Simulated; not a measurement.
## Single-point calculation, with input and output: In

- system: In (I4/mmm, 1 atom in the cell)
- method: DFT, r2SCAN, plane waves, PAW, no spin polarisation

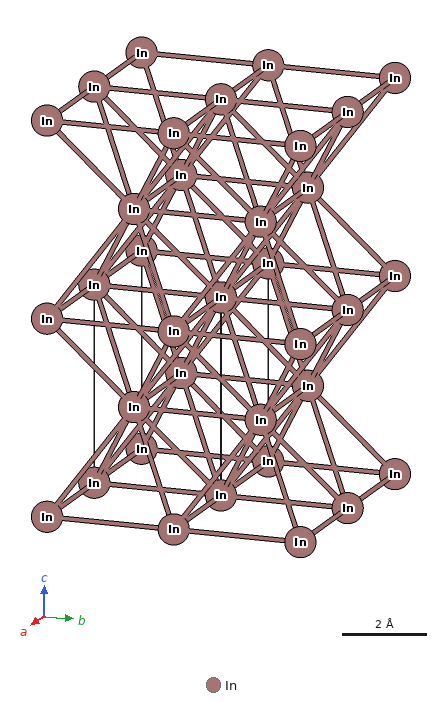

*The structure as given in the input (ball-and-stick view of the cell 2 times as large as that of the calculation, set on its symmetry axes, repeated 2 × 2 × 2, seen slightly off an axis). An atom can appear more than once, as a periodic image.*

Near neighbours in the periodic cell (some may lie outside the picture): In has 12 In at 3.25 to 3.38 Å.

The input:
```yaml
crystal:
  lattice:
    - [-1.6261505014, 1.6261505014, 2.4730507625]
    - [1.6261505014, -1.6261505014, 2.4730507625]
    - [1.6261505014, 1.6261505014, -2.4730507625]
  atoms:
    - { symbol: In, position: [0.0, 0.0, 0.0] }
basis:
  ecutwfc: 420
  ecutrho_ratio: 4
kpoints:
  mp_grid: { grid: [14, 14, 14] }
hamiltonian:
  xc: r2scan
scf:
  occupations: { method: gaussian, width: 0.05 }
output:
  forces: true
  stress: true
  write_density: true
  write_potential: true
  elf: true
  volumetric_format: npy
accuracy: high
```

Machine: 4 threads of AMD EPYC (Zen 3), 32 GiB of memory available, shared host.

Command:
```bash
dft run input.yaml --threads 4 --pin off --max-ram 9216MiB --backend cpu --events-out ev --progress --plain --runs-dir out
```

Output:
```
Warning: basis.ecutwfc = 420 eV is below the records' recommended 500 eV, and the density's cutoff is lower with it unless basis.ecutrho_ratio is high enough to keep the records' density cutoff: compare with a run at a higher cutoff
Warning: basis.ecutrho_ratio = 4 (ecutrho = 1680 eV) is below the records' recommended 2000 eV
Engine: dft, x86_64-unknown-linux-gnu
Pseudopotentials: kind: paw
Pseudopotential: In, paw, valence charge 13, recommended cutoff 500 eV (meta_gga), In.paw
Functional definition: r2SCAN
  parameter k0 = 0.174
  parameter k1 = 0.065
  parameter a1 = 4.9479
  exchange = r2scan_x(k0 = k0, k1 = k1, a1 = a1)
  correlation = r2scan_c
Crystal: 1 atoms, lattice volume = 26.159 Å³
Basis set: ecut = 420 eV, 533 PW (Γ), exchange–correlation on 135×135×135 points (125 copies of the dense FFT grid, shifted against one another)
Bands: 11, of which v1, the nominal top of the filled ones, is band 7 counted from 1 (6 counted from 0)
Symmetry: 16 space group operations
Space group: I4/mmm (ITA 139), of the structure as read, at distance tolerance 3.0e-5 Å
k-points: 244 of 2744
Non-local potential: In, projectors of the file, l = 0: 2, l = 1: 2, l = 2: 2, l = 3: 2
PAW form: soft (Blöchl's): semilocal exchange-correlation on the pseudo side does not see the compensation charge
PAW frozen core: In, regenerated for the run's functional (the file was generated under x = pbe(κ = 0.804, μ = 0.2195149727645171), c = pbe(β = 0.06672455060314922))
PAW one-centre angular grid: In, 590 points (default); XC on 289 of its mesh's 2783 points in the sphere
Initial density: superposition of atomic densities (neutral atoms: chi_scale 0, normalization atom), corrected by the library's trained network
Initial wavefunctions: pseudopotential atomic-orbital guess
Functional: x = r2scan, c = r2scan; τ floored in thin density (d = 2e-4 eV/Å³)
SCF iter   1: F=—  HF=-5611.815667 eV  |F-HF|=—  |Δ(HF+E_count)|=         —  Δρ=8.20e-3  dr2=9.08e-3  dr2_τ=1.07e-3  ethr=1.77e-3  ⟨swp⟩=5.1  Hψ=16280  notcnv=0
preconditioner: auto → none  [insulator: Δε(μ)=0.063 eV  Ē_g=20.798 eV  σ=0.050 eV  W_gap=0.52  n_scr=8 (ndim 8)  ℏωp=26.2 eV  f_vac=0.000  D(μ)=0.32/eV (n_scr^D=0)  ε∞_Penn≈2.6]
SCF iter   2: F=—  HF=-5611.818978 eV  |F-HF|=—  |Δ(HF+E_count)|=   3.31e-3  Δρ=1.99e-3  dr2=4.93e-4  dr2_τ=5.50e-5  ethr=6.98e-5  ⟨swp⟩=2.4  Hψ=7028  notcnv=0  defer=122
SCF iter   3: F=—  HF=-5611.819353 eV  |F-HF|=—  |Δ(HF+E_count)|=   3.76e-4  Δρ=8.48e-4  dr2=9.29e-5  dr2_τ=2.67e-6  ethr=3.79e-6  ⟨swp⟩=2.0  Hψ=2854  notcnv=0  defer=122
SCF iter   4: F=—  HF=-5611.819428 eV  |F-HF|=—  |Δ(HF+E_count)|=   7.45e-5  Δρ=3.46e-5  dr2=2.42e-7  dr2_τ=5.14e-9  ethr=7.14e-7  ⟨swp⟩=2.0  Hψ=2923  notcnv=0  defer=122
iter 5 did not close the SCF: its close was put off for the readings that it lacked (scf_convergence_deferred on its scf_iter line)
SCF iter   5: F=-5611.819428 eV  HF=-5611.819428 eV  |F-HF|=2.26e-8  |Δ(HF+E_count)|=   5.12e-7  Δρ=7.00e-6  dr2=1.32e-8  dr2_τ=2.07e-10  ethr=1.86e-9  ⟨swp⟩=2.2  Hψ=3974  notcnv=0  defer=122
iter 6 met the thresholds in force, and the SCF goes on for the forces or the stress (scf.convergence.dr2_threshold)
SCF iter   6: F=-5611.819428 eV  HF=-5611.819428 eV  |F-HF|=9.46e-11  |Δ(HF+E_count)|=   2.85e-8  Δρ=8.22e-7  dr2=1.28e-10  dr2_τ=1.30e-11  ethr=1.01e-10  ⟨swp⟩=7.7  Hψ=15439  notcnv=0
SCF iter   7: F=-5611.819428 eV  HF=-5611.819428 eV  |F-HF|=1.64e-11  |Δ(HF+E_count)|=  1.62e-10  Δρ=1.36e-7  dr2=5.96e-12  dr2_τ=2.18e-13  ethr=1.00e-12  ⟨swp⟩=6.2  Hψ=10392  notcnv=0
SCF 1 converged in 7 iterations: F = -5611.819428 eV  dr2 = 5.96e-12
  greatest PAW one-centre occupation: 0.981 electrons in one spin orbital (limit 2), on the In atom at site 0 (counted from 0), in its partial waves of l = 2
```

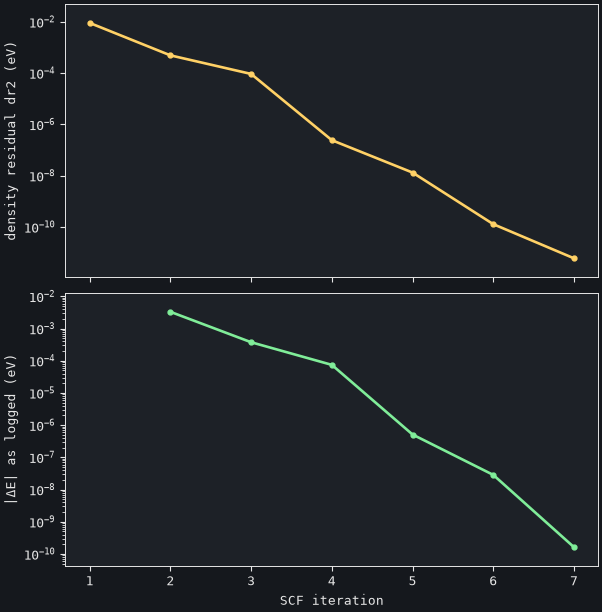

*Convergence of the self-consistent field: density residual dr2 and size of the energy change against the SCF iteration.*

The residual falls at every step.

```
SCF converged after 7 iterations
Free energy (F): -5611.819428 eV
Harris-Foulkes:  -5611.819428 eV  (|F-HF|=1.64e-11)
Internal energy: -5611.818971 eV  (E = F + TS)
E sigma→0 (E₀):  -5611.819200 eV
Entropy (-TS):   -0.000458 eV (-0.458 meV/atom)
Fermi energy:    10.272955 eV
--- Per-component energies (eV) ---
  E_band       = -30.865887
  E_kinetic    = 241.077835
  E_local      = -1077.135856  (includes V_loc(G=0)·N_el)
  E_nonlocal   = 366.761020
  E_hartree    = 423.289060
  E_xc         = -201.483381
  E_vxc        = -107.593161  (∫ρ·V_xc dr)
  E_paw        = -4181.549666  (= ΣΔE_a)
  E_vpaw       = -308.195470  (= ΣTr[D̂ρ^β])
  E_aug_tail   = 0.000025  (compensation charges beyond the density's cutoff)
  E_vtau       = 7.641633  (kinetic-family band-sum trace: ∫τ·v_τ [+ j·A + Jᵃ·Aᵃ] dr)
  E_ewald      = -1183.743555
  E_core_change = 0.965546  (= ΣΔE_core)
  E_smearing   = -0.000458  (= −TS)
  E_closure    = -0.000000  (closes the sum)
  Σ components = -5611.819428   (vs F -5611.819428, Δ=0.00e0)
--- Forces (eV/Å), atoms counted from 1 ---
  atom   1  In    -0.00000000     0.00000000     0.00000000
  max |Σ_I F_I| component: 2.47e-32 eV/Å
--- Stress (GPa, compression-positive) ---
       -0.102117       0.000000       0.000000
        0.000000      -0.102117       0.000000
        0.000000       0.000000       0.612522
  P = ⅓ Tr σ = 0.1361 GPa (1.361 kbar)
--- Band table (eV; the first three rows and the last of 244) ---
  k-point 0: bands = ["-5.1330", "-5.0255", "-5.0255", "-4.9437", "-4.8299", "0.1787", "21.3657", "21.3657", "21.5891", "22.3505", "24.7113"]
  k-point 1: bands = ["-5.1099", "-5.0381", "-5.0116", "-4.9377", "-4.8395", "0.3432", "20.3217", "20.5682", "20.8129", "21.6110", "25.9198"]
  k-point 2: bands = ["-5.0737", "-5.0442", "-4.9723", "-4.9332", "-4.8576", "0.8401", "18.6259", "18.9214", "19.6420", "20.4811", "24.0778"]
  k-point 243: bands = ["-5.3217", "-5.1951", "-4.7220", "-4.6903", "-4.6903", "7.2654", "7.3243", "15.1913", "15.1913", "18.6307", "19.0855"]
```

File v_z.tsv:
```
# z_ang	v_es[eV]	v_tot[eV]
# format = dft-planar-average/11
# xc	r2scan
# density_cutoff_ev	1680
# datasets	In=:simpson_from_first_knot:soft:shift=0
# lattice	-1.626150501	1.626150501	2.473050763
# lattice	1.626150501	-1.626150501	2.473050763
# lattice	1.626150501	1.626150501	-2.473050763
# sites	1
# site	49	0.000000000	0.000000000	0.000000000
0.000000	7.635292e-1	-1.213055e1
0.125077	8.522786e-1	-1.197883e1
0.250155	1.121616e0	-1.153930e1
0.375232	1.577186e0	-1.083742e1
0.500309	2.220629e0	-9.880869e0
0.625386	3.041393e0	-8.676281e0
0.750464	4.013169e0	-7.264282e0
0.875541	5.092779e0	-5.725647e0
1.000618	6.221889e0	-4.160222e0
1.125695	7.325718e0	-2.676995e0
1.250773	8.314685e0	-1.391866e0
1.375850	9.095131e0	-4.106361e-1
1.500927	9.601936e0	2.102057e-1
1.626004	9.832375e0	4.893394e-1
1.751082	9.832375e0	4.893394e-1
1.876159	9.601936e0	2.102057e-1
2.001236	9.095131e0	-4.106361e-1
2.126314	8.314685e0	-1.391866e0
2.251391	7.325718e0	-2.676995e0
2.376468	6.221889e0	-4.160222e0
2.501545	5.092779e0	-5.725647e0
2.626623	4.013169e0	-7.264282e0
2.751700	3.041393e0	-8.676281e0
2.876777	2.220629e0	-9.880869e0
3.001854	1.577186e0	-1.083742e1
3.126932	1.121616e0	-1.153930e1
3.252009	8.522786e-1	-1.197883e1
```

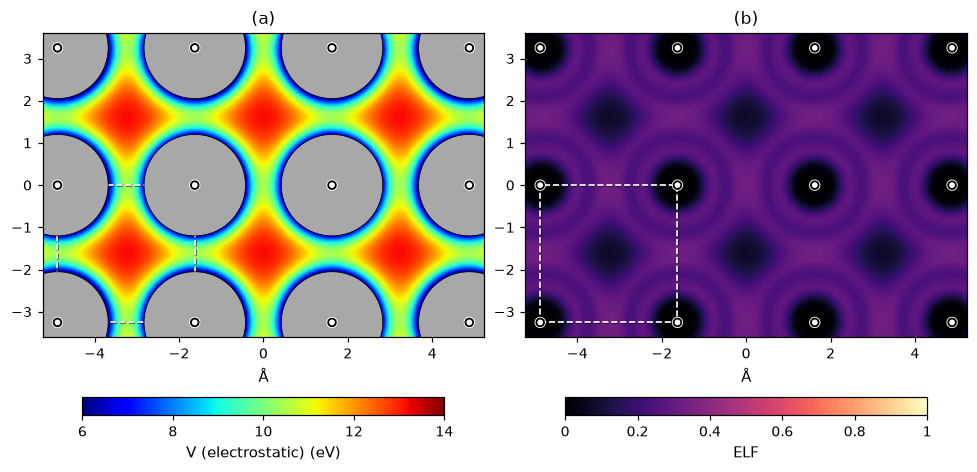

*(a) electrostatic potential energy of an electron; (b) electron localisation function on the (001) plane of the conventional cell. Circles mark the nuclei in the plane (In). Grey discs, where drawn, cover atomic cores.*

Outside the cores the potential energy rises away from the atoms and is highest about 2.3 Å from the nearest atoms; outside the discs it spans about 7 eV, and its zero is arbitrary. The fields are those of the smooth PAW valence density.

Results in brief:

```json
{"quantity": "outcome", "value": "converged"}
{"quantity": "space group (tolerance 0.01 Å)", "value": "I4/mmm (139)"}
{"quantity": "electrons treated", "value": "13"}
{"quantity": "free energy", "value": "−5611.8194 eV"}
{"quantity": "Fermi energy", "value": "10.273 eV"}
{"quantity": "pressure", "value": "0.14 GPa"}
{"quantity": "largest force (length of the vector)", "value": "under 0.001 eV/Å"}
{"quantity": "wall time", "value": "2.4 s (CPU time 8.5 s)"}
{"quantity": "peak memory", "value": "0.58 GiB"}
```

Notes:

Settings chosen away from the usual ones: accuracy = "high", hamiltonian.xc = "r2scan". Warnings of the run: the cutoff is below the recommended one.
